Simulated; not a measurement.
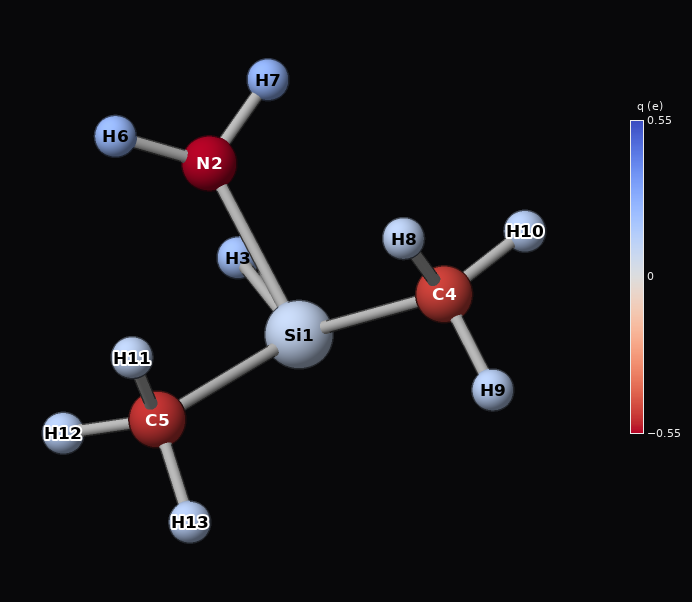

Atoms are coloured by their Mulliken charges. Computed geometry: PBE0-D4/def2-TZVP saddle-point search. Method: RKS PBE0-D4/def2-TZVP.

> Which atom carries the highest charge (most positive or least negative)?

H7 (0.24 e).

> And the lowest?

N2 (−0.55 e).

Give the Mulliken charges atom by atom.

```tsv
atom	value (e)
Si1	0.09
N2	−0.55
H3	0.20
C4	−0.47
C5	−0.49
H6	0.23
H7	0.24
H8	0.12
H9	0.13
H10	0.13
H11	0.11
H12	0.13
H13	0.13
```

Mulliken values depend strongly on the basis set and can even reverse the polarity of a bond.

Timing: the PBE0-D4/def2-TZVP vibrational analysis behind this (13 atoms in its input) took 1.8 min of wall time on 4 threads (processor not recorded). The program was a development build.
